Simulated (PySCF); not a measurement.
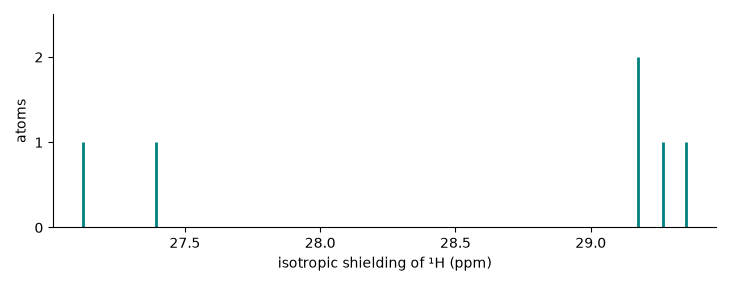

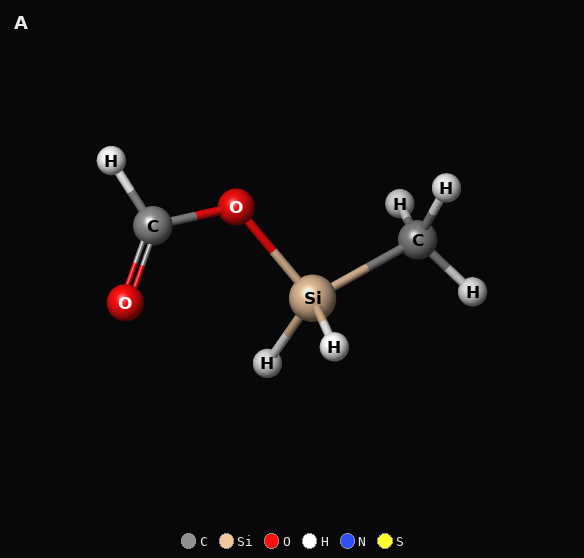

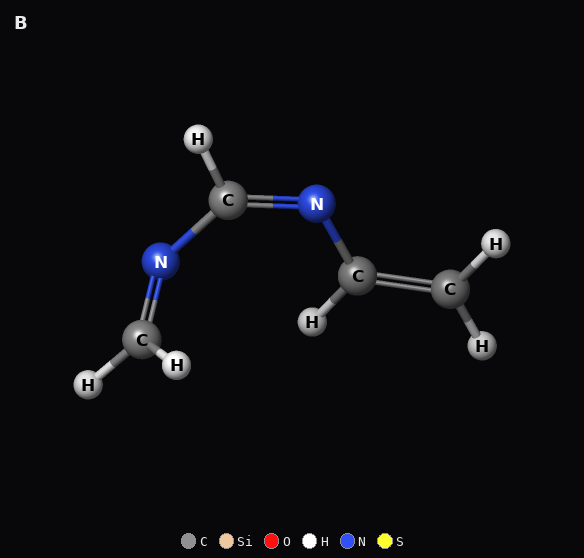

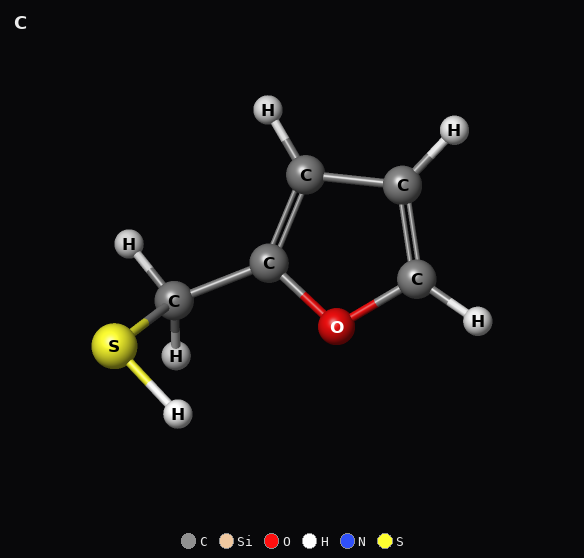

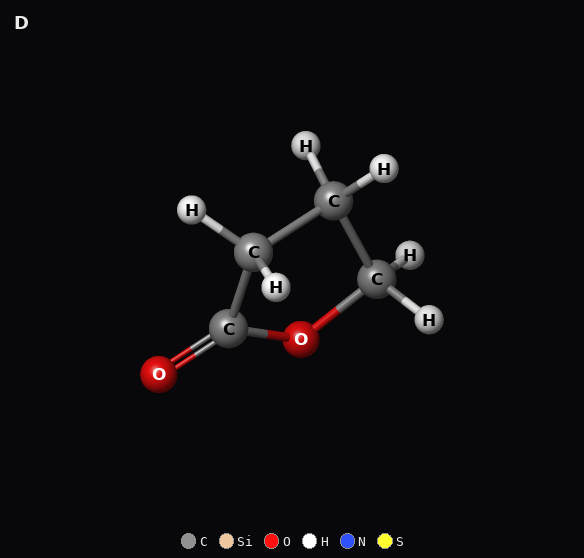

The sticks are computed shieldings of one of the molecules, for one fixed geometry (PBE0-D3(BJ)/def2-SVP) with near-equal lines merged to their mean. Low shielding means a high chemical shift. Method: GIAO PBE0/cc-pVTZ NMR shielding, non-relativistic, gas phase (PySCF 2.14.0).

Which molecule gives this pattern?

Answer. D, `O=C1CCCO1`. Its 6 H atoms give lines at 27.12, 27.39, 29.17 (2 atoms), 29.27, 29.35 ppm.

Timing: 4 timed runs behind this (PBE0/cc-pVTZ NMR shielding; inputs of 11 to 13 atoms) needed 21 to 72 s of wall time each, on one thread (processor not recorded).
